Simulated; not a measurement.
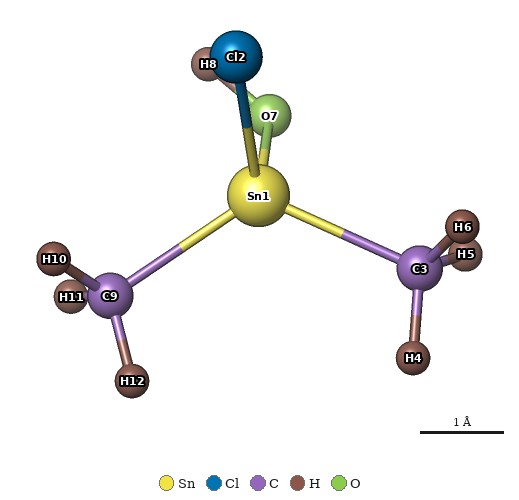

*The structure as given in the input (ball-and-stick view, seen at a tilt; atoms are numbered from 1 in the order of the input). Sticks mark near contacts.*

# C$_{2}$H$_{7}$ClOSn: molecular dynamics (part 1 of 5)

- system: C$_{2}$H$_{7}$ClOSn
- method: RKS PBE/def2-SVP

It belongs to a series of runs on one base structure; here: dynamics from the start. Figures and captions count atoms from 1; the log counts them from 0 in places.

## The input
```yaml
crystal:
  periodic: [false, false, false]
  atoms:
    - { symbol: Sn, position_ang: [0.023055, -0.12733, -0.167485] }
    - { symbol: Cl, position_ang: [-0.158058, 0.100789, 2.211274] }
    - { symbol: C, position_ang: [2.095078, 0.078911, -0.7177] }
    - { symbol: H, position_ang: [2.463308, -0.840612, -1.210208] }
    - { symbol: H, position_ang: [2.172965, 0.940823, -1.407114] }
    - { symbol: H, position_ang: [2.679215, 0.276703, 0.200192] }
    - { symbol: O, position_ang: [-0.826863, 1.508651, -0.973045] }
    - { symbol: H, position_ang: [-1.720425, 1.649399, -0.605191] }
    - { symbol: C, position_ang: [-1.096327, -1.914362, -0.668039] }
    - { symbol: H, position_ang: [-1.569367, -2.299831, 0.254065] }
    - { symbol: H, position_ang: [-1.870736, -1.654281, -1.414222] }
    - { symbol: H, position_ang: [-0.412546, -2.67616, -1.088528] }
basis:
  gaussian: { orbitals: def2-SVP }
hamiltonian:
  xc: pbe
md:
  timestep: 0.5
  n_steps: 150
  ensemble: nvt_nose_hoover
  temperature: 200.0
  initial_velocities: maxwell_boltzmann
  seed: 555617
  nose_hoover: { tau: 50.0, chain_length: 1 }
```

Run on 2 threads of Arm Neoverse V1, 24 GiB of memory available, shared host.

Launched with:
```bash
dft run input.yaml --threads 2 --pin off --max-ram 3072MiB --backend cpu --events-out ev --progress --plain --runs-dir out
```

## The program's output
```
Engine: dft, aarch64-unknown-linux-gnu
Functional definition: PBE
  parameter kappa = 0.804
  parameter beta = 0.06672455060314922
  exchange = pbe_x(kappa = kappa, mu = beta*pi^2/3)
  correlation = pbe_c(beta = beta)
1351 factors; their error is unknown
mean field evaluation 1: about -22554.8959 eV, gradient 9.0e1 eV
mean field evaluation 2: about -22469.5905 eV, gradient 1.9e2 eV
mean field evaluation 4: about -22573.1302 eV, gradient 9.9e0 eV
mean field evaluation 8: about -22573.3788 eV, gradient 1.6e-1 eV
mean field evaluation 16: about -22573.3358 eV, gradient 9.4e-4 eV
mean field -22573.33576320 eV, -829.5547885412 hartree, gradient 3.0e-5 eV, S^2 0.000000; 0 other end points of the search recorded, 0 dependent functions left out
the calculation of the forces begins
reference -22573.33580480 eV, -829.5547900700 hartree; 33, 33 occupied and 88, 88 virtual orbitals, 1351 factors
md step     0: t =     0.00 fs  T =   200.0 K  F+E_penalty+E_count = -22573.33576320 eV  E_kin = 0.258520 eV  conserved = -22573.07724321 eV  (28 SCF iters)
these checks for a lower state are left out or cut short: starts, cluster_reference, orbital_swaps, neighbouring_geometries, increment
1351 factors; their error is unknown
mean field -22573.33065448 eV, -829.5546007990 hartree, gradient 1.9e-5 eV, S^2 0.000000; 0 other end points of the search recorded, 0 dependent functions left out
the calculation of the forces begins
reference -22573.33069613 eV, -829.5546023297 hartree; 33, 33 occupied and 88, 88 virtual orbitals, 1351 factors
md step     1: t =     0.50 fs  T =   196.1 K  F+E_penalty+E_count = -22573.33065448 eV  E_kin = 0.253491 eV  conserved = -22573.07716382 eV  (30 SCF iters)
[... from here on the SCF iterations and repeated set-up lines of each step are left out, up to the last step ...]
md step     2: t =     1.00 fs  T =   185.5 K  F+E_penalty+E_count = -22573.31670119 eV  E_kin = 0.239749 eV  conserved = -22573.07695404 eV  (30 SCF iters)
md step     3: t =     1.50 fs  T =   170.6 K  F+E_penalty+E_count = -22573.29721223 eV  E_kin = 0.220525 eV  conserved = -22573.07669291 eV  (30 SCF iters)
md step     4: t =     2.00 fs  T =   154.6 K  F+E_penalty+E_count = -22573.27631951 eV  E_kin = 0.199873 eV  conserved = -22573.07646244 eV  (30 SCF iters)
md step     5: t =     2.50 fs  T =   140.3 K  F+E_penalty+E_count = -22573.25767814 eV  E_kin = 0.181388 eV  conserved = -22573.07632433 eV  (30 SCF iters)
md step     6: t =     3.00 fs  T =   129.4 K  F+E_penalty+E_count = -22573.24348023 eV  E_kin = 0.167234 eV  conserved = -22573.07630752 eV  (30 SCF iters)
md step     7: t =     3.50 fs  T =   122.0 K  F+E_penalty+E_count = -22573.23399109 eV  E_kin = 0.157685 eV  conserved = -22573.07640396 eV  (30 SCF iters)
md step     8: t =     4.00 fs  T =   117.0 K  F+E_penalty+E_count = -22573.22769038 eV  E_kin = 0.151266 eV  conserved = -22573.07656830 eV  (30 SCF iters)
md step     9: t =     4.50 fs  T =   112.5 K  F+E_penalty+E_count = -22573.22200548 eV  E_kin = 0.145479 eV  conserved = -22573.07672748 eV  (30 SCF iters)
md step    10: t =     5.00 fs  T =   106.7 K  F+E_penalty+E_count = -22573.21447481 eV  E_kin = 0.137940 eV  conserved = -22573.07680259 eV  (30 SCF iters)
md step    11: t =     5.50 fs  T =    98.7 K  F+E_penalty+E_count = -22573.20397318 eV  E_kin = 0.127571 eV  conserved = -22573.07674481 eV  (30 SCF iters)
md step    12: t =     6.00 fs  T =    89.2 K  F+E_penalty+E_count = -22573.19144020 eV  E_kin = 0.115295 eV  conserved = -22573.07656953 eV  (30 SCF iters)
md step    13: t =     6.50 fs  T =    80.3 K  F+E_penalty+E_count = -22573.17961386 eV  E_kin = 0.103764 eV  conserved = -22573.07635940 eV  (30 SCF iters)
md step    14: t =     7.00 fs  T =    74.4 K  F+E_penalty+E_count = -22573.17175776 eV  E_kin = 0.096138 eV  conserved = -22573.07621854 eV  (30 SCF iters)
md step    15: t =     7.50 fs  T =    73.2 K  F+E_penalty+E_count = -22573.17007459 eV  E_kin = 0.094564 eV  conserved = -22573.07620716 eV  (30 SCF iters)
md step    16: t =     8.00 fs  T =    76.8 K  F+E_penalty+E_count = -22573.17477816 eV  E_kin = 0.099276 eV  conserved = -22573.07630992 eV  (30 SCF iters)
md step    17: t =     8.50 fs  T =    84.1 K  F+E_penalty+E_count = -22573.18429091 eV  E_kin = 0.108768 eV  conserved = -22573.07646310 eV  (30 SCF iters)
md step    18: t =     9.00 fs  T =    93.4 K  F+E_penalty+E_count = -22573.19619371 eV  E_kin = 0.120689 eV  conserved = -22573.07660449 eV  (29 SCF iters)
md step    19: t =     9.50 fs  T =   102.7 K  F+E_penalty+E_count = -22573.20819675 eV  E_kin = 0.132784 eV  conserved = -22573.07670153 eV  (30 SCF iters)
md step    20: t =    10.00 fs  T =   111.0 K  F+E_penalty+E_count = -22573.21868302 eV  E_kin = 0.143442 eV  conserved = -22573.07674956 eV  (30 SCF iters)
md step    21: t =    10.50 fs  T =   117.4 K  F+E_penalty+E_count = -22573.22681277 eV  E_kin = 0.151811 eV  conserved = -22573.07675896 eV  (30 SCF iters)
md step    22: t =    11.00 fs  T =   122.0 K  F+E_penalty+E_count = -22573.23236901 eV  E_kin = 0.157653 eV  conserved = -22573.07674615 eV  (30 SCF iters)
md step    23: t =    11.50 fs  T =   124.6 K  F+E_penalty+E_count = -22573.23549221 eV  E_kin = 0.161086 eV  conserved = -22573.07672940 eV  (30 SCF iters)
md step    24: t =    12.00 fs  T =   125.6 K  F+E_penalty+E_count = -22573.23638973 eV  E_kin = 0.162299 eV  conserved = -22573.07672375 eV  (30 SCF iters)
md step    25: t =    12.50 fs  T =   124.8 K  F+E_penalty+E_count = -22573.23510909 eV  E_kin = 0.161332 eV  conserved = -22573.07673323 eV  (30 SCF iters)
md step    26: t =    13.00 fs  T =   122.3 K  F+E_penalty+E_count = -22573.23149253 eV  E_kin = 0.158034 eV  conserved = -22573.07674418 eV  (30 SCF iters)
md step    27: t =    13.50 fs  T =   117.8 K  F+E_penalty+E_count = -22573.22540184 eV  E_kin = 0.152293 eV  conserved = -22573.07672775 eV  (30 SCF iters)
md step    28: t =    14.00 fs  T =   111.8 K  F+E_penalty+E_count = -22573.21715742 eV  E_kin = 0.144449 eV  conserved = -22573.07665747 eV  (30 SCF iters)
md step    29: t =    14.50 fs  T =   104.9 K  F+E_penalty+E_count = -22573.20791208 eV  E_kin = 0.135648 eV  conserved = -22573.07653743 eV  (30 SCF iters)
md step    30: t =    15.00 fs  T =    98.8 K  F+E_penalty+E_count = -22573.19954613 eV  E_kin = 0.127719 eV  conserved = -22573.07641852 eV  (30 SCF iters)
md step    31: t =    15.50 fs  T =    94.7 K  F+E_penalty+E_count = -22573.19387393 eV  E_kin = 0.122403 eV  conserved = -22573.07637583 eV  (30 SCF iters)
md step    32: t =    16.00 fs  T =    93.1 K  F+E_penalty+E_count = -22573.19152718 eV  E_kin = 0.120300 eV  conserved = -22573.07645019 eV  (30 SCF iters)
md step    33: t =    16.50 fs  T =    93.1 K  F+E_penalty+E_count = -22573.19137298 eV  E_kin = 0.120320 eV  conserved = -22573.07660308 eV  (30 SCF iters)
md step    34: t =    17.00 fs  T =    93.0 K  F+E_penalty+E_count = -22573.19110609 eV  E_kin = 0.120262 eV  conserved = -22573.07673453 eV  (30 SCF iters)
md step    35: t =    17.50 fs  T =    91.5 K  F+E_penalty+E_count = -22573.18874706 eV  E_kin = 0.118236 eV  conserved = -22573.07675255 eV  (30 SCF iters)
md step    36: t =    18.00 fs  T =    88.2 K  F+E_penalty+E_count = -22573.18403128 eV  E_kin = 0.113992 eV  conserved = -22573.07663370 eV  (30 SCF iters)
md step    37: t =    18.50 fs  T =    84.6 K  F+E_penalty+E_count = -22573.17878506 eV  E_kin = 0.109301 eV  conserved = -22573.07643137 eV  (30 SCF iters)
md step    38: t =    19.00 fs  T =    82.9 K  F+E_penalty+E_count = -22573.17613473 eV  E_kin = 0.107197 eV  conserved = -22573.07623925 eV  (29 SCF iters)
md step    39: t =    19.50 fs  T =    85.6 K  F+E_penalty+E_count = -22573.17907614 eV  E_kin = 0.110605 eV  conserved = -22573.07614237 eV  (30 SCF iters)
md step    40: t =    20.00 fs  T =    93.6 K  F+E_penalty+E_count = -22573.18914574 eV  E_kin = 0.121039 eV  conserved = -22573.07618356 eV  (30 SCF iters)
md step    41: t =    20.50 fs  T =   106.7 K  F+E_penalty+E_count = -22573.20572967 eV  E_kin = 0.137921 eV  conserved = -22573.07635309 eV  (30 SCF iters)
md step    42: t =    21.00 fs  T =   122.8 K  F+E_penalty+E_count = -22573.22618411 eV  E_kin = 0.158678 eV  conserved = -22573.07659985 eV  (30 SCF iters)
md step    43: t =    21.50 fs  T =   138.9 K  F+E_penalty+E_count = -22573.24661992 eV  E_kin = 0.179501 eV  conserved = -22573.07685140 eV  (30 SCF iters)
md step    44: t =    22.00 fs  T =   152.0 K  F+E_penalty+E_count = -22573.26304685 eV  E_kin = 0.196469 eV  conserved = -22573.07703326 eV  (30 SCF iters)
md step    45: t =    22.50 fs  T =   159.9 K  F+E_penalty+E_count = -22573.27255433 eV  E_kin = 0.206705 eV  conserved = -22573.07708871 eV  (30 SCF iters)
md step    46: t =    23.00 fs  T =   161.9 K  F+E_penalty+E_count = -22573.27421599 eV  E_kin = 0.209276 eV  conserved = -22573.07699687 eV  (30 SCF iters)
md step    47: t =    23.50 fs  T =   159.0 K  F+E_penalty+E_count = -22573.26940874 eV  E_kin = 0.205498 eV  conserved = -22573.07679087 eV  (30 SCF iters)
md step    48: t =    24.00 fs  T =   153.5 K  F+E_penalty+E_count = -22573.26128127 eV  E_kin = 0.198413 eV  conserved = -22573.07655851 eV  (30 SCF iters)
md step    49: t =    24.50 fs  T =   148.1 K  F+E_penalty+E_count = -22573.25339107 eV  E_kin = 0.191464 eV  conserved = -22573.07640827 eV  (30 SCF iters)
md step    50: t =    25.00 fs  T =   144.6 K  F+E_penalty+E_count = -22573.24804751 eV  E_kin = 0.186897 eV  conserved = -22573.07640857 eV  (30 SCF iters)
md step    51: t =    25.50 fs  T =   142.9 K  F+E_penalty+E_count = -22573.24526586 eV  E_kin = 0.184753 eV  conserved = -22573.07654462 eV  (30 SCF iters)
md step    52: t =    26.00 fs  T =   141.6 K  F+E_penalty+E_count = -22573.24296629 eV  E_kin = 0.183043 eV  conserved = -22573.07673179 eV  (30 SCF iters)
md step    53: t =    26.50 fs  T =   138.4 K  F+E_penalty+E_count = -22573.23823576 eV  E_kin = 0.178947 eV  conserved = -22573.07687196 eV  (30 SCF iters)
md step    54: t =    27.00 fs  T =   131.7 K  F+E_penalty+E_count = -22573.22883225 eV  E_kin = 0.170269 eV  conserved = -22573.07690434 eV  (30 SCF iters)
md step    55: t =    27.50 fs  T =   121.0 K  F+E_penalty+E_count = -22573.21416060 eV  E_kin = 0.156402 eV  conserved = -22573.07682011 eV  (30 SCF iters)
md step    56: t =    28.00 fs  T =   107.2 K  F+E_penalty+E_count = -22573.19545875 eV  E_kin = 0.138533 eV  conserved = -22573.07664890 eV  (30 SCF iters)
md step    57: t =    28.50 fs  T =    92.2 K  F+E_penalty+E_count = -22573.17536180 eV  E_kin = 0.119236 eV  conserved = -22573.07643961 eV  (30 SCF iters)
md step    58: t =    29.00 fs  T =    78.7 K  F+E_penalty+E_count = -22573.15712989 eV  E_kin = 0.101714 eV  conserved = -22573.07624794 eV  (29 SCF iters)
md step    59: t =    29.50 fs  T =    68.8 K  F+E_penalty+E_count = -22573.14376131 eV  E_kin = 0.088926 eV  conserved = -22573.07612515 eV  (30 SCF iters)
md step    60: t =    30.00 fs  T =    64.0 K  F+E_penalty+E_count = -22573.13717458 eV  E_kin = 0.082783 eV  conserved = -22573.07610634 eV  (30 SCF iters)
md step    61: t =    30.50 fs  T =    64.7 K  F+E_penalty+E_count = -22573.13766358 eV  E_kin = 0.083605 eV  conserved = -22573.07619547 eV  (31 SCF iters)
md step    62: t =    31.00 fs  T =    69.7 K  F+E_penalty+E_count = -22573.14385294 eV  E_kin = 0.090087 eV  conserved = -22573.07635570 eV  (30 SCF iters)
md step    63: t =    31.50 fs  T =    77.3 K  F+E_penalty+E_count = -22573.15327994 eV  E_kin = 0.099859 eV  conserved = -22573.07651778 eV  (30 SCF iters)
md step    64: t =    32.00 fs  T =    85.5 K  F+E_penalty+E_count = -22573.16346312 eV  E_kin = 0.110525 eV  conserved = -22573.07660941 eV  (30 SCF iters)
md step    65: t =    32.50 fs  T =    93.4 K  F+E_penalty+E_count = -22573.17299272 eV  E_kin = 0.120712 eV  conserved = -22573.07659755 eV  (30 SCF iters)
md step    66: t =    33.00 fs  T =   101.0 K  F+E_penalty+E_count = -22573.18201060 eV  E_kin = 0.130526 eV  conserved = -22573.07651563 eV  (30 SCF iters)
md step    67: t =    33.50 fs  T =   109.1 K  F+E_penalty+E_count = -22573.19169431 eV  E_kin = 0.141065 eV  conserved = -22573.07644638 eV  (30 SCF iters)
md step    68: t =    34.00 fs  T =   118.6 K  F+E_penalty+E_count = -22573.20302063 eV  E_kin = 0.153240 eV  conserved = -22573.07646212 eV  (30 SCF iters)
md step    69: t =    34.50 fs  T =   129.0 K  F+E_penalty+E_count = -22573.21569116 eV  E_kin = 0.166757 eV  conserved = -22573.07656914 eV  (30 SCF iters)
md step    70: t =    35.00 fs  T =   139.3 K  F+E_penalty+E_count = -22573.22802974 eV  E_kin = 0.180003 eV  conserved = -22573.07670703 eV  (30 SCF iters)
md step    71: t =    35.50 fs  T =   147.7 K  F+E_penalty+E_count = -22573.23787093 eV  E_kin = 0.190880 eV  conserved = -22573.07680002 eV  (30 SCF iters)
md step    72: t =    36.00 fs  T =   153.1 K  F+E_penalty+E_count = -22573.24370347 eV  E_kin = 0.197897 eV  conserved = -22573.07680925 eV  (30 SCF iters)
md step    73: t =    36.50 fs  T =   155.3 K  F+E_penalty+E_count = -22573.24528964 eV  E_kin = 0.200779 eV  conserved = -22573.07674663 eV  (30 SCF iters)
md step    74: t =    37.00 fs  T =   155.0 K  F+E_penalty+E_count = -22573.24351945 eV  E_kin = 0.200351 eV  conserved = -22573.07665494 eV  (30 SCF iters)
md step    75: t =    37.50 fs  T =   153.1 K  F+E_penalty+E_count = -22573.23977420 eV  E_kin = 0.197933 eV  conserved = -22573.07657824 eV  (30 SCF iters)
md step    76: t =    38.00 fs  T =   150.6 K  F+E_penalty+E_count = -22573.23523585 eV  E_kin = 0.194671 eV  conserved = -22573.07654347 eV  (30 SCF iters)
md step    77: t =    38.50 fs  T =   147.8 K  F+E_penalty+E_count = -22573.23044457 eV  E_kin = 0.191098 eV  conserved = -22573.07655493 eV  (30 SCF iters)
md step    78: t =    39.00 fs  T =   144.7 K  F+E_penalty+E_count = -22573.22520724 eV  E_kin = 0.187033 eV  conserved = -22573.07659798 eV  (29 SCF iters)
md step    79: t =    39.50 fs  T =   140.6 K  F+E_penalty+E_count = -22573.21881517 eV  E_kin = 0.181789 eV  conserved = -22573.07664578 eV  (30 SCF iters)
md step    80: t =    40.00 fs  T =   135.1 K  F+E_penalty+E_count = -22573.21047130 eV  E_kin = 0.174591 eV  conserved = -22573.07666505 eV  (30 SCF iters)
md step    81: t =    40.50 fs  T =   127.7 K  F+E_penalty+E_count = -22573.19982121 eV  E_kin = 0.165104 eV  conserved = -22573.07662490 eV  (30 SCF iters)
md step    82: t =    41.00 fs  T =   119.1 K  F+E_penalty+E_count = -22573.18744851 eV  E_kin = 0.153913 eV  conserved = -22573.07650869 eV  (30 SCF iters)
md step    83: t =    41.50 fs  T =   110.4 K  F+E_penalty+E_count = -22573.17512053 eV  E_kin = 0.142762 eV  conserved = -22573.07633392 eV  (30 SCF iters)
md step    84: t =    42.00 fs  T =   103.9 K  F+E_penalty+E_count = -22573.16549280 eV  E_kin = 0.134254 eV  conserved = -22573.07616332 eV  (30 SCF iters)
md step    85: t =    42.50 fs  T =   101.3 K  F+E_penalty+E_count = -22573.16113146 eV  E_kin = 0.130892 eV  conserved = -22573.07608451 eV  (30 SCF iters)
md step    86: t =    43.00 fs  T =   103.5 K  F+E_penalty+E_count = -22573.16318966 eV  E_kin = 0.133814 eV  conserved = -22573.07615379 eV  (30 SCF iters)
md step    87: t =    43.50 fs  T =   109.8 K  F+E_penalty+E_count = -22573.17057153 eV  E_kin = 0.141987 eV  conserved = -22573.07634660 eV  (30 SCF iters)
md step    88: t =    44.00 fs  T =   118.0 K  F+E_penalty+E_count = -22573.18029847 eV  E_kin = 0.152559 eV  conserved = -22573.07656615 eV  (30 SCF iters)
md step    89: t =    44.50 fs  T =   125.5 K  F+E_penalty+E_count = -22573.18894878 eV  E_kin = 0.162218 eV  conserved = -22573.07670871 eV  (30 SCF iters)
md step    90: t =    45.00 fs  T =   130.5 K  F+E_penalty+E_count = -22573.19423590 eV  E_kin = 0.168712 eV  conserved = -22573.07672444 eV  (30 SCF iters)
md step    91: t =    45.50 fs  T =   132.8 K  F+E_penalty+E_count = -22573.19580962 eV  E_kin = 0.171648 eV  conserved = -22573.07663128 eV  (31 SCF iters)
md step    92: t =    46.00 fs  T =   133.3 K  F+E_penalty+E_count = -22573.19503030 eV  E_kin = 0.172305 eV  conserved = -22573.07648869 eV  (30 SCF iters)
md step    93: t =    46.50 fs  T =   133.7 K  F+E_penalty+E_count = -22573.19407271 eV  E_kin = 0.172783 eV  conserved = -22573.07636307 eV  (30 SCF iters)
md step    94: t =    47.00 fs  T =   135.4 K  F+E_penalty+E_count = -22573.19487794 eV  E_kin = 0.174976 eV  conserved = -22573.07630597 eV  (30 SCF iters)
md step    95: t =    47.50 fs  T =   139.1 K  F+E_penalty+E_count = -22573.19832002 eV  E_kin = 0.179750 eV  conserved = -22573.07634345 eV  (30 SCF iters)
md step    96: t =    48.00 fs  T =   144.3 K  F+E_penalty+E_count = -22573.20377269 eV  E_kin = 0.186499 eV  conserved = -22573.07647243 eV  (30 SCF iters)
md step    97: t =    48.50 fs  T =   149.5 K  F+E_penalty+E_count = -22573.20915808 eV  E_kin = 0.193187 eV  conserved = -22573.07665762 eV  (30 SCF iters)
md step    98: t =    49.00 fs  T =   152.3 K  F+E_penalty+E_count = -22573.21151986 eV  E_kin = 0.196912 eV  conserved = -22573.07683365 eV  (29 SCF iters)
md step    99: t =    49.50 fs  T =   150.8 K  F+E_penalty+E_count = -22573.20807173 eV  E_kin = 0.194933 eV  conserved = -22573.07691937 eV  (30 SCF iters)
md step   100: t =    50.00 fs  T =   143.8 K  F+E_penalty+E_count = -22573.19746553 eV  E_kin = 0.185915 eV  conserved = -22573.07685242 eV  (31 SCF iters)
md step   101: t =    50.50 fs  T =   132.2 K  F+E_penalty+E_count = -22573.18073043 eV  E_kin = 0.170832 eV  conserved = -22573.07663461 eV  (31 SCF iters)
```

The PBE/def2-SVP dynamics run behind this (12 atoms in its input) took 6.4 min of wall time on 2 threads of Arm Neoverse V1. The machine was shared, and the program was a development build.
